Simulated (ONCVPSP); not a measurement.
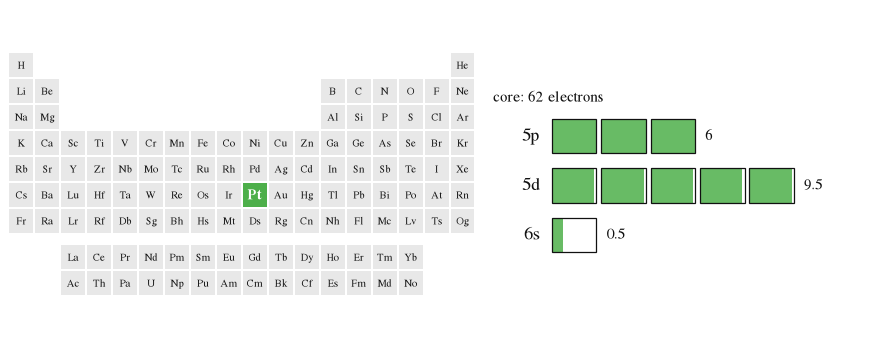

Figure 1. Left, the place of platinum in the periodic table; right, the valence shells of the reference configuration: a box for each of the 2l + 1 orbitals, shaded by the share of the shell that is filled, with the electron count at the right.

Run report: Pt, pseudopotential generation (part 1 of 2)

System: platinum (Pt, Z = 78), core [Kr] 4d10 4f14 5s2, reference valence 5p6 5d9.5 6s0.5, valence charge 16.
Method: ONCV potential, PBEsol, fully relativistic, made with ONCVPSP 4.0.1.

Input file:
```
# ATOM AND REFERENCE CONFIGURATION
# atsym  z   nc   nv     iexc    psfile
  Pt 78.00   11    3  -116133      upf
#
#   n    l    f
    1    0    2.00
    2    0    2.00
    2    1    6.00
    3    0    2.00
    3    1    6.00
    3    2   10.00
    4    0    2.00
    4    1    6.00
    4    2   10.00
    4    3   14.00
    5    0    2.00
    5    1    6.00
    5    2    9.50
    6    0    0.50
#
# PSEUDOPOTENTIAL AND OPTIMIZATION
# lmax
    2
#
#   l,   rc,      ep,       ncon, nbas, qcut
    0    2.55    0.00    4    8    2.10
    1    1.55    0.00    3    6    8.00
    2    1.55    0.00    4    7    5.60
#
# LOCAL POTENTIAL
# lloc, lpopt,  rc(5),   dvloc0
    4    3    1.10    6.00
#
# VANDERBILT-KLEINMAN-BYLANDER PROJECTORs
# l, nproj, debl
    0    2    0.80
    1    2    2.60
    2    2    4.00
#
# MODEL CORE CHARGE
# icmod, fcfact, rcfact
    3    3.75    1.30
#
# LOG DERIVATIVE ANALYSIS
# epsh1, epsh2, depsh
   -4.00    5.00    0.02
#
# OUTPUT GRID
# rlmax, drl
    6.00    0.01
#
# TEST CONFIGURATIONS
# ncnf
    4
# nvcnf
#   n    l    f
    3
    5    1    6.00
    5    2    9.00
    6    0    1.00
#
    3
    5    1    6.00
    5    2    9.00
    6    0    0.00
#
    3
    5    1    6.00
    5    2    8.00
    6    0    0.00
#
    3
    5    1    6.00
    5    2    6.00
    6    0    0.00
#
```

Run as:
```bash
oncvpspr.x < Pt.dat > Pt.out
```

Output (extracts):
```
ONCVPSP  (Optimized Norm-Conservinng Vanderbilt PSeudopotential)
relativistic version 4.0.1

#   n    l    f        energy (Ha)
    1    0    2.00    -2.8769438D+03
    2    0    2.00    -5.0497579D+02
    2    1    6.00    -4.2045042D+02    -4.8396352D+02
    3    0    2.00    -1.1855961D+02
    3    1    6.00    -9.5177189D+01    -1.0913741D+02
    3    2   10.00    -7.6491217D+01    -7.9500536D+01
    4    0    2.00    -2.5425839D+01
    4    1    6.00    -1.8103535D+01    -2.1431755D+01
    4    2   10.00    -1.0947212D+01    -1.1566045D+01
    4    3   14.00    -2.4669526D+00    -2.5939020D+00
    5    0    2.00    -3.6892890D+00
    5    1    6.00    -1.8673972D+00    -2.4163813D+00
    5    2    9.50    -1.7724766D-01    -2.2465743D-01
    6    0    0.50    -1.9525482D-01

Reference configufation results
  iterations    32
  all-electron total energy (Ha)   -1.84415879D+04

Begin loop to  construct optimized pseudo wave functions
and semi-local pseudopoentials for all angular momenta

   Wellstate for l =  0  n =  7 kap= -1
     eigenvalue =   0.6047
     asymptotic potential =   1.1047
     half-point radius =  4.7314

Calculating optimized projector #   1

 for l=   0

    Fraction of norm inside rc  0.408935
    Optimizing pswf for qcut=   2.09 a_B^-1,  ecut=   2.19 Ha
    Residual kinetic energy error=  9.63D-03 Ha

    Energy error per electron        Cutoff
         Ha          eV             Ha
         0.01000     0.27211        2.21
         0.00100     0.02721       14.73
         0.00010     0.00272       25.71
         0.00001     0.00027       31.53

Calculating optimized projector #   2

 for l=   0

    Fraction of norm inside rc  0.236869
    Optimizing pswf for qcut=   2.09 a_B^-1,  ecut=   2.19 Ha
    Residual kinetic energy error=  4.53D-02 Ha

    Energy error per electron        Cutoff
         Ha          eV             Ha
         0.01000     0.27211        3.04
         0.00100     0.02721       10.23
         0.00010     0.00272       23.77
         0.00001     0.00027       36.55

   Wellstate for l =  1  n =  7 kap= -2
     eigenvalue =   0.7326
     asymptotic potential =   1.2326
     half-point radius =  5.5402

Calculating optimized projector #   1

 for l=   1

    Fraction of norm inside rc  0.861064
    Optimizing pswf for qcut=   8.01 a_B^-1,  ecut=  32.11 Ha
    Residual kinetic energy error=  7.74D-06 Ha

    Energy error per electron        Cutoff
         Ha          eV             Ha
         0.01000     0.27211       10.40
         0.00100     0.02721       21.21
         0.00010     0.00272       26.73
         0.00001     0.00027       31.55

Calculating optimized projector #   2

 for l=   1

    Fraction of norm inside rc  0.036676
    Optimizing pswf for qcut=   8.01 a_B^-1,  ecut=  32.11 Ha
    Residual kinetic energy error=  4.20D-06 Ha

    Energy error per electron        Cutoff
         Ha          eV             Ha
         0.01000     0.27211        8.31
         0.00100     0.02721       13.18
         0.00010     0.00272       25.35
         0.00001     0.00027       30.37

   Wellstate for l =  1  n =  7 kap=  1
     eigenvalue =   0.1836

Calculating optimized projector #   1

 for l=   1

    Fraction of norm inside rc  0.917652
    Optimizing pswf for qcut=   8.01 a_B^-1,  ecut=  32.11 Ha
    Residual kinetic energy error=  4.33D-06 Ha

    Energy error per electron        Cutoff
         Ha          eV             Ha
         0.01000     0.27211       12.90
         0.00100     0.02721       15.75
         0.00010     0.00272       20.74
         0.00001     0.00027       29.53

Calculating optimized projector #   2

 for l=   1

    Fraction of norm inside rc  0.039580
    Optimizing pswf for qcut=   8.01 a_B^-1,  ecut=  32.11 Ha
    Residual kinetic energy error=  4.04D-06 Ha

    Energy error per electron        Cutoff
         Ha          eV             Ha
         0.01000     0.27211       10.21
         0.00100     0.02721       13.58
         0.00010     0.00272       22.07
         0.00001     0.00027       29.84

   Wellstate for l =  2  n =  7 kap= -3
     eigenvalue =   3.8228
     asymptotic potential =   4.3228
     half-point radius =  2.9199

Calculating optimized projector #   1

 for l=   2

    Fraction of norm inside rc  0.476088
    Optimizing pswf for qcut=   5.59 a_B^-1,  ecut=  15.64 Ha
    Residual kinetic energy error=  3.57D-03 Ha

    Energy error per electron        Cutoff
         Ha          eV             Ha
         0.01000     0.27211       13.74
         0.00100     0.02721       19.90
         0.00010     0.00272       57.60
         0.00001     0.00027       70.39

Calculating optimized projector #   2

 for l=   2

    Fraction of norm inside rc  0.099519
    Optimizing pswf for qcut=   5.59 a_B^-1,  ecut=  15.64 Ha
    Residual kinetic energy error=  1.10D-02 Ha

    Energy error per electron        Cutoff
         Ha          eV             Ha
         0.01000     0.27211       15.75
         0.00100     0.02721       20.86
         0.00010     0.00272       37.74
         0.00001     0.00027       64.70

   Wellstate for l =  2  n =  7 kap=  2
     eigenvalue =   3.7753

Calculating optimized projector #   1

 for l=   2

    Fraction of norm inside rc  0.522047
    Optimizing pswf for qcut=   5.59 a_B^-1,  ecut=  15.64 Ha
    Residual kinetic energy error=  5.78D-03 Ha

    Energy error per electron        Cutoff
         Ha          eV             Ha
         0.01000     0.27211       14.56
         0.00100     0.02721       28.96
         0.00010     0.00272       62.78
         0.00001     0.00027       73.72

Calculating optimized projector #   2

 for l=   2

    Fraction of norm inside rc  0.102017
    Optimizing pswf for qcut=   5.59 a_B^-1,  ecut=  15.64 Ha
    Residual kinetic energy error=  1.56D-02 Ha

    Energy error per electron        Cutoff
         Ha          eV             Ha
         0.01000     0.27211       16.53
         0.00100     0.02721       22.81
         0.00010     0.00272       40.16
         0.00001     0.00027       67.88

Construct Vanderbilt / Kleinmman-Bylander projectors

B matrix Hermiticity error, ll=  0  kap= -1
   1   2    4.9065D-05

  Orthonormal projector coefficients  7.2102E+00  1.3212E+00

B matrix Hermiticity error, ll=  1  kap= -2
   1   2   -3.0756D-04

  Orthonormal projector coefficients  5.2272E+00  1.3140E+00

B matrix Hermiticity error, ll=  1  kap=  1
   1   2   -3.9895D-04

  Orthonormal projector coefficients  4.1950E+00  1.0510E+00

B matrix Hermiticity error, ll=  2  kap= -3
   1   2   -5.1662D-04

  Orthonormal projector coefficients  2.7380E+00  6.8195E-01

B matrix Hermiticity error, ll=  2  kap=  2
   1   2   -5.4971D-04

  Orthonormal projector coefficients  2.5909E+00  7.1791E-01

 Orthonormal scalar projector coefficients, l =  1
  4.8229E+00  1.2727E+00  1.3828E-02  6.9866E-05

 Orthonormal spin-orbit projector coefficients, l =  1
  1.1480E+00 -3.4658E-01  6.2992E-02 -9.4641E-04

 Orthonormal scalar projector coefficients, l =  2
  2.6708E+00  6.9254E-01  1.0580E-02  1.6330E-03

 Orthonormal spin-orbit projector coefficients, l =  2
  1.3885E-01 -1.2384E-01  4.7019E-02 -1.7567E-02

Model core correction analysis
  based on d2Exc/dn_idn_j

d2excae - all-electron derivatives

   -1.871001D-02   -1.085266D-02   -1.797640D-03
   -1.085269D-02   -1.192509D-02   -8.038137D-03
   -1.797608D-03   -8.037343D-03   -1.955544D-02

d2excps - pseudofunction derivatives with no core correction

   -3.577724D-02   -1.810165D-02   -3.152958D-03
   -1.810200D-02   -1.801823D-02   -1.152494D-02
   -3.152863D-03   -1.152273D-02   -2.632164D-02

rms 2nd derivative error    7.507609E-03

rmatch, rhocmatch    0.8931   13.1899

Teter function model core charge with specified parameters

d2excps - pseudofunction derivatives with core correction

   -2.648994D-02   -1.549526D-02   -2.843263D-03
   -1.549533D-02   -1.717249D-02   -1.145450D-02
   -2.843127D-03   -1.145229D-02   -2.631580D-02

rms 2nd derivative error    4.742158E-03

Pseudoatom total energy  -89.154178

Diagnostic tests using Vanderbilt-Kleinman-Bylander pseudopotentials
  relativistic with J = L +/- 1/2 projectors

   l  kap   rcore       rmatch      e in        delta e    norm test   slope test

   0  -1   2.5593038   2.6370098  -0.1952548  -0.0000006   1.0000314   1.0000416
   0  -1   2.5593038   2.6370098   0.6047452   0.0000002   1.0001312   1.0001312

   1  -2   1.5577201   1.6050159  -1.8673972   0.0000108   1.0001986   1.0002219
   1   1   1.5577201   1.6050159  -2.4163813   0.0000132   1.0002297   1.0002298
   1  -2   1.5577201   1.6050159   0.7326028   0.0000447   1.0004408   1.0004408
   1   1   1.5577201   1.6050159   0.6902938   0.0000905   1.0004265   1.0004265

   2  -3   1.5577201   1.6050159  -0.1772477  -0.0000044   1.0000826   1.0001326
   2   2   1.5577201   1.6050159  -0.2246574   0.0000165   1.0000978   1.0000841
   2  -3   1.5577201   1.6050159   3.8227523   0.0000958   1.0004486   1.0004486
   2   2   1.5577201   1.6050159   3.7960552   0.0001169   1.0004371   1.0004371

Diagnostic tests using Vanderbilt-Kleinman-Bylander pseudopotentials
  relativistic with scalar and spin-orbit non-local projectors

   l  kap   rcore       rmatch      e in        delta e    norm test   slope test

   0  -1   2.5593038   2.6370098  -0.1952548  -0.0000006   1.0000314   1.0000416
   0  -1   2.5593038   2.6370098   0.6047452   0.0000002   1.0001312   1.0001312

   1  -2   1.5577201   1.6050159  -1.8673972   0.0000113   1.0001984   1.0002219
   1   1   1.5577201   1.6050159  -2.4163813   0.0000120   1.0002301   1.0002298
   1  -2   1.5577201   1.6050159   0.7326028   0.0000458   1.0004408   1.0004408
   1   1   1.5577201   1.6050159   0.6902938   0.0000889   1.0004264   1.0004264

   2  -3   1.5577201   1.6050159  -0.1772477  -0.0001915   0.9999909   0.9992220
   2   2   1.5577201   1.6050159  -0.2246574  -0.0001806   1.0000299   0.9993688
   2  -3   1.5577201   1.6050159   3.8227523   0.0000955   1.0004526   1.0004526
   2   2   1.5577201   1.6050159   3.7960552   0.0001117   1.0004516   1.0004516

Ghost test for J = L + 1/2

 Testing for bound ghosts
   n   l    E NL Schr. Eq   E Basis Diag.   E Cutoff

       0                       -1.489924     39.84  WARNING - GHOST(-)
   1   0       -0.195255       -0.193352     39.84

   2   1       -1.867386       -1.867353     64.41

   3   2       -0.177252       -0.168376    106.21

 Testing for highly-localized positive-energy ghosts
       l    <radius>/rc     E Basis Diag.   E Cutoff

Ghost test for J = L - 1/2

 Testing for bound ghosts
   n   l    E NL Schr. Eq   E Basis Diag.   E Cutoff

       0                       -1.489924     39.84  WARNING - GHOST(-)
   1   0       -0.195255       -0.193352     39.84

   2   1       -2.416368       -2.416338     64.41

   3   2       -0.224641       -0.218329    106.21

 Testing for highly-localized positive-energy ghosts
       l    <radius>/rc     E Basis Diag.   E Cutoff

Test configuration 0

   n   l kap    f        eae           eps        diff
   1   0  -1  2.0000-2876.94383523
   2   0  -1  2.0000 -504.97578546
   2   1  -2  4.0000 -420.45042323
   2   1   1  2.0000 -483.96352200
   3   0  -1  2.0000 -118.55960748
   3   1  -2  4.0000  -95.17718901
   3   1   1  2.0000 -109.13741330
   3   2  -3  6.0000  -76.49121695
   3   2   2  4.0000  -79.50053584
   4   0  -1  2.0000  -25.42583948
   4   1  -2  4.0000  -18.10353463
   4   1   1  2.0000  -21.43175511
   4   2  -3  6.0000  -10.94721199
   4   2   2  4.0000  -11.56604523
   4   3  -4  8.0000   -2.46695258
   4   3   3  6.0000   -2.59390196
   5   0  -1  2.0000   -3.68928904
   5   1  -2  4.0000   -1.86739718   -1.86738635    1.08E-05
   5   1   1  2.0000   -2.41638134   -2.41636818    1.32E-05
   5   2  -3  5.7000   -0.17724766   -0.17725208   -4.42E-06
   5   2   2  3.8000   -0.22465743   -0.22464093    1.65E-05
   6   0  -1  0.5000   -0.19525482   -0.19525543   -6.14E-07

    Total energies and differences
      AE_ref= -1.84415879E+04  AE_tst= -1.84415879E+04  dif=  0.00E+00
      PS_ref= -8.91541780E+01  PS_tst= -8.91541780E+01  dif=  2.56E-13
      PSP excitation error= -2.56E-13

Test configuration 1
```

(Continued in part 2.) Outcome of the run: generated, with a ghost state.

Run time: the ONCVPSP run behind this needed 7.2 s of wall time on one thread (processor not recorded).
